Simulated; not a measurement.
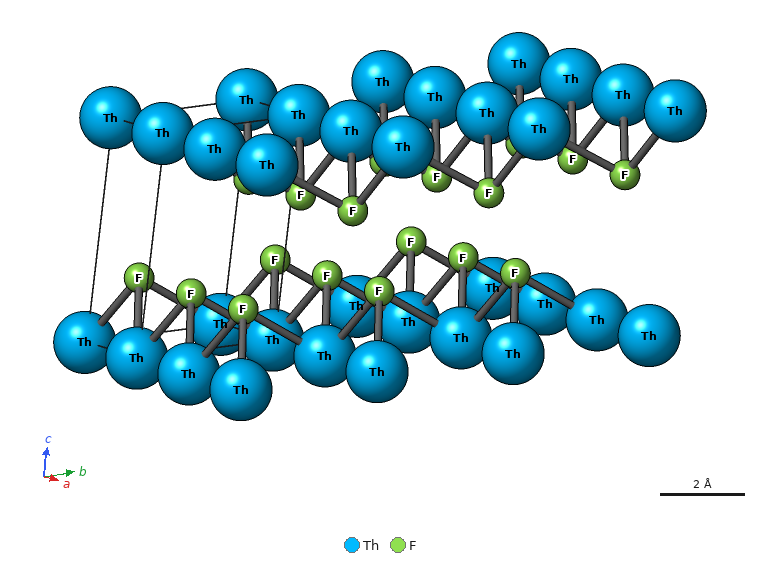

The structure (ball-and-stick view of the reduced cell, repeated 3 × 3 × 1, seen slightly off an axis). Near neighbours in the crystal (not all of them lie inside the picture): Th has 6 F at 2.45 to 2.51 Å; F has 3 Th at 2.45 to 2.51 Å.

Single-point calculation, with input and output: ThF2

ThF2 (3 atoms in the cell), computed with DFT PBEsol, scalar-relativistic, plane waves, PAW, no spin polarisation.

The structure was built on a prototype by a generator; it need not be a known phase. It belongs to a series of runs on one base structure; here: atom 1 (Th) moved 0.05 A along x. Figures and captions count atoms from 1; the log counts them from 0 in places.

What the program printed
```
basis.fft_grid_basis auto: the FFT boxes are laid along the combinations [[1, -1, 0], [0, 1, 0], [0, -1, 1]] of the cell's own vectors, 3.330, 5.852 and 3.330 Å long. The dense box has 24×40×24 points. Along the cell's own vectors, as sized, it would have 40×40×40, 2.78 times as many. Of the 2 symmetry operations that the crystal satisfies within crystal.symmetry.tolerance (time reversal apart; of a slab, those that keep its plane) the dense box along the cell's own vectors carries 2, and the one as laid loses 1 of those. basis.fft_grid_basis: typed keeps the cell's own vectors: state it where this run's energies or levels are differenced outside the engine with another run's, or held beside a run that keeps those vectors. Those combinations have planes normal to reciprocal vector 3, as the cell's own vectors have. Each planar average written beside output.write_density, output.write_potential has a row for each plane of the box: 24. The volumetric files lie along those combinations, not along the cell's own vectors: a cube or XSF file states them, and fields.json those of NumPy files.
Engine: dft, aarch64-unknown-linux-gnu
Pseudopotentials: kind: paw
Pseudopotential: Th, paw, valence charge 12, recommended cutoff 420 eV (normal), Th.paw
Pseudopotential: F, paw, valence charge 7, recommended cutoff 420 eV (normal), F.paw
Functional definition: PBEsol
  exchange = pbesol_x
  correlation = pbesol_c
Crystal: 3 atoms, lattice volume = 53.072 Å³
Basis set: ecut = 420 eV, 1051 PW (Γ), FFT grids on a1−a2, a2, −a2+a3, exchange–correlation on 48×80×48 points (8 copies of the dense FFT grid, shifted against one another)
Bands: 17, of which v1, the nominal top of the filled ones, is band 13 counted from 1 (12 counted from 0)
Symmetry: 2 space group operations
Space group: C2 (ITA 5), of the structure as read, at distance tolerance 3.8e-5 Å
k-points: 476 of 1728 (time reversal used)
Non-local potential: Th, projectors of the file, l = 0: 3, l = 1: 2, l = 2: 2, l = 3: 3
Non-local potential: F, projectors of the file, l = 0: 2, l = 1: 2, l = 2: 1
PAW form: soft (Blöchl's): semilocal exchange-correlation on the pseudo side does not see the compensation charge
PAW frozen core: Th, regenerated for the run's functional, and the local potential with it (the file was generated under x = pbe(κ = 0.804, μ = 0.2195149727645171), c = pbe(β = 0.06672455060314922))
PAW frozen core: F, regenerated for the run's functional, and the local potential with it (the file was generated under x = pbe(κ = 0.804, μ = 0.2195149727645171), c = pbe(β = 0.06672455060314922))
PAW one-centre angular grid: Th, 590 points (default); XC on 64 Gauss nodes
PAW one-centre angular grid: F, 110 points (default); XC on 64 Gauss nodes
Initial density: superposition of atomic densities (neutral atoms: chi_scale 0, normalization atom), corrected by the library's trained network
Initial wavefunctions: pseudopotential atomic-orbital guess
Functional: x = pbesol(κ = 0.804, μ = 0.12345679012345678), c = pbesol(β = 0.046)
SCF iter   1: F=—  HF=-14660.232111 eV  |F-HF|=—  |Δ(HF+E_count)|=         —  Δρ=1.11e-2  dr2=3.38e-2  ethr=1.77e-3  ⟨swp⟩=4.6  Hψ=39272  notcnv=0
preconditioner: auto → LDOS  [metal: Δε(μ)=0.001 eV  Ē_g=13.775 eV  σ=0.050 eV  W_gap=0.01  n_scr=16 (ndim 8)  ℏωp=25.0 eV  f_vac=0.120  D(μ)=1.64/eV (n_scr^D=16)  β→1.0]
SCF iter   2: F=—  HF=-14660.235755 eV  |F-HF|=—  |Δ(HF+E_count)|=   3.64e-3  Δρ=9.98e-3  dr2=2.99e-2  ethr=1.30e-4  ⟨swp⟩=2.0  Hψ=19796  notcnv=0  defer=7
SCF iter   3: F=—  HF=-14660.227862 eV  |F-HF|=—  |Δ(HF+E_count)|=   7.89e-3  Δρ=2.53e-3  dr2=1.77e-3  ethr=1.15e-4  ⟨swp⟩=2.1  Hψ=15777  notcnv=0  defer=7
SCF iter   4: F=—  HF=-14660.227560 eV  |F-HF|=—  |Δ(HF+E_count)|=   3.02e-4  Δρ=3.21e-4  dr2=4.28e-5  ethr=6.81e-6  ⟨swp⟩=2.0  Hψ=13534  notcnv=0  defer=7
SCF iter   5: F=—  HF=-14660.227582 eV  |F-HF|=—  |Δ(HF+E_count)|=   2.18e-5  Δρ=7.22e-5  dr2=2.14e-6  ethr=1.65e-7  ⟨swp⟩=2.2  Hψ=12931  notcnv=0  defer=7
SCF iter   6: F=-14660.227583 eV  HF=-14660.227583 eV  |F-HF|=8.00e-11  |Δ(HF+E_count)|=   1.10e-6  Δρ=1.13e-5  dr2=6.93e-8  ethr=3.85e-10  ⟨swp⟩=9.3  Hψ=66462  notcnv=0
SCF 1 converged in 6 iterations: F = -14660.227583 eV  dr2 = 6.93e-8
  greatest PAW one-centre occupation: 0.978 electrons in one spin orbital (limit 2), on the Th atom at site 0 (counted from 0), in its partial waves of l = 0
```

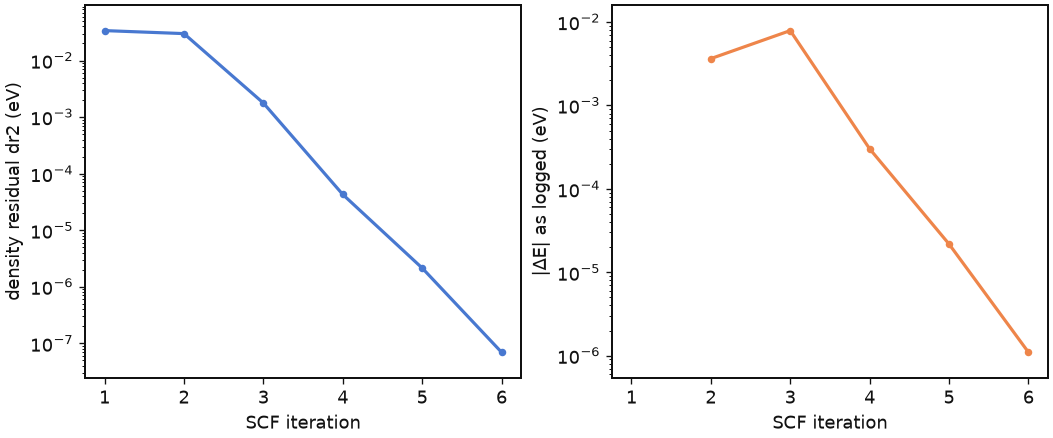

Convergence of the self-consistent field: density residual dr2 and size of the energy change against the SCF iteration. The residual falls at every step.

```
SCF converged after 6 iterations
Free energy (F): -14660.227583 eV
Harris-Foulkes:  -14660.227583 eV  (|F-HF|=8.00e-11)
Internal energy: -14660.225434 eV  (E = F + TS)
E sigma→0 (E₀):  -14660.226509 eV
Entropy (-TS):   -0.002149 eV (-0.716 meV/atom)
Fermi energy:    11.247532 eV
--- Per-component energies (eV) ---
  E_band       = -77.376853
  E_kinetic    = 641.366013
  E_local      = -1655.043535  (includes V_loc(G=0)·N_el)
  E_nonlocal   = 308.526654
  E_hartree    = 594.553336
  E_xc         = -544.188931
  E_vxc        = -382.032657  (∫ρ·V_xc dr)
  E_paw        = -12261.523847  (= ΣΔE_a)
  E_vpaw       = -179.305242  (= ΣTr[D̂ρ^β])
  E_aug_tail   = 0.004026  (compensation charges beyond the density's cutoff)
  E_ewald      = -1744.141364
  E_core_change = 0.222214  (= ΣΔE_core)
  E_smearing   = -0.002149  (= −TS)
  E_closure    = 0.000000  (closes the sum)
  Σ components = -14660.227583   (vs F -14660.227583, Δ=0.00e0)
--- Forces (eV/Å), atoms counted from 1 ---
  atom   1  Th    -0.21215358     0.00000000     0.00000000
  atom   2  F      0.10607009    -0.00282278    -0.01551517
  atom   3  F      0.10607009     0.00282278     0.01551517
  max |Σ_I F_I| component: 1.34e-5 eV/Å
--- Stress (GPa, compression-positive) ---
       -0.013363       0.000000       0.000000
        0.000000      -0.023839       0.026320
        0.000000       0.026320      -0.004730
  P = ⅓ Tr σ = -0.0140 GPa (-0.140 kbar)
--- Band table (eV; the first three rows and the last of 476) ---
  k-point 0: bands = ["-28.8193", "-14.2870", "-13.8686", "-6.0472", "-5.2069", "-5.2062", "3.5126", "4.3255", "4.3278", "4.8434", "4.8437", "4.9272", "10.2516", "11.6111", "12.8039", "13.3529", "13.3777"]
  k-point 1: bands = ["-28.7949", "-14.2653", "-13.8863", "-6.0798", "-5.4315", "-5.2674", "3.6575", "4.2755", "4.3352", "4.7434", "4.8586", "4.9683", "10.5145", "11.4080", "12.9189", "13.1865", "13.4007"]
  k-point 2: bands = ["-28.7275", "-14.2063", "-13.9372", "-6.2020", "-5.9492", "-5.4314", "3.8067", "4.2973", "4.3561", "4.5644", "4.9088", "5.0169", "10.7901", "11.3431", "12.9603", "13.1544", "13.4592"]
  k-point 475: bands = ["-28.8189", "-14.4043", "-13.7453", "-6.0392", "-5.2080", "-5.2072", "4.1167", "4.1178", "4.4117", "4.4155", "4.7575", "4.7578", "10.4675", "11.5893", "13.3933", "13.4103", "13.5177"]
```

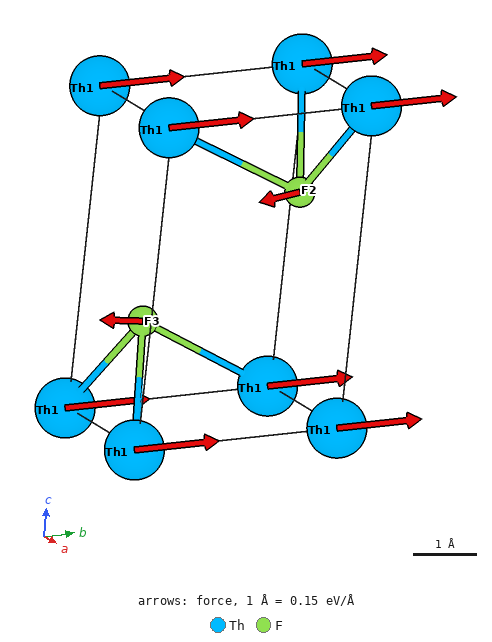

Forces on the atoms as red arrows (ball-and-stick view of the reduced cell, seen slightly off an axis; atoms are numbered from 1 in the order of the input). The largest act on Th1 (0.21 eV/Å); F2, F3 (0.11 eV/Å). The geometry is not a stationary point of this energy.

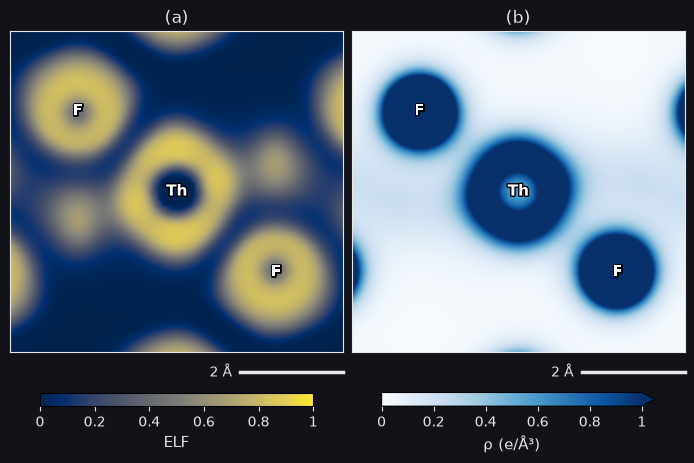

(a) ELF; (b) valence charge density (pseudo) on the (010) plane of the conventional cell. Atoms in the plane: Th and F. Away from the nuclei the density in this plane falls to 0.004 e/Å³ at its lowest.  The strong features right at Th lie inside the PAW spheres (semicore, d or f shells) and say nothing about bonding. Core electrons are frozen (PAW), so the fields are smoothed inside the atomic spheres.

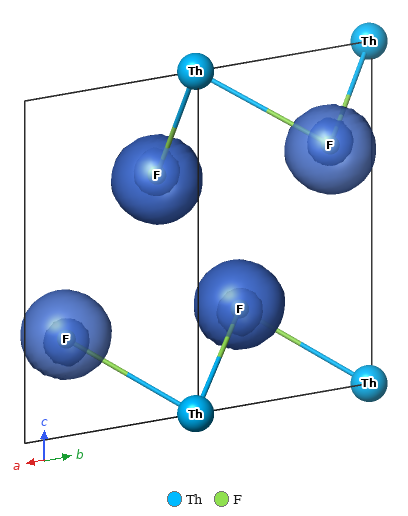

Isosurface of the ELF at 0.75 (blue), seen along [110]. Only the valence region is drawn (cores and ρ < 0.01 e/Å³ removed). Sticks mark near contacts. The outline is the cell set on symmetry axes. Profiles from the grid: Th–F (2.45 Å): the ELF is about 0.20 at the midpoint; a polar contact without a shared pair, in a metal. Th–F (2.51 Å): the ELF is about 0.20 at the midpoint (no shared pair; the contact is polar).

The run was set up as follows.

Input
```yaml
crystal:
  lattice:
    - [1.6649222113, 0.9612432869, 5.5269416951]
    - [-1.6649222113, 0.9612432869, 5.5269416951]
    - [0.0, -1.9224865738, 5.5269416951]
  atoms:
    - { symbol: Th, position: [0.0150157165, -0.0150157165, 0.0] }
    - { symbol: F, position: [0.2388207895, 0.2388207895, 0.2388207895] }
    - { symbol: F, position: [0.7611792105, 0.7611792105, 0.7611792105] }
basis:
  ecutwfc: 420
  ecutrho_ratio: 4
kpoints:
  mp_grid: { grid: [12, 12, 12] }
hamiltonian:
  xc: pbesol
scf:
  occupations: { method: gaussian, width: 0.05 }
output:
  forces: true
  stress: true
  eigenvalues: true
  write_density: true
  write_potential: true
  elf: true
  volumetric_format: npy
```

Command:
```bash
dft run input.yaml --threads 4 --pin off --max-ram 4096MiB --backend cpu --events-out ev --progress --plain --runs-dir out
```

Key numbers

- outcome: converged
- space group (tolerance 0.01 Å): C2 (5)
- electrons treated: 26
- free energy: −14660.2276 eV
- Fermi energy: 11.248 eV
- gap on the k-point mesh: none (metallic)
- pressure: −0.01 GPa
- largest force (length of the vector): 0.212 eV/Å
- hardware: 4 threads of Arm Neoverse V1, 24 GiB of memory available, shared host
- wall time: 16 s (CPU time 64 s)
- peak memory: 0.72 GiB

Spin–orbit coupling is left out, which matters for Th.
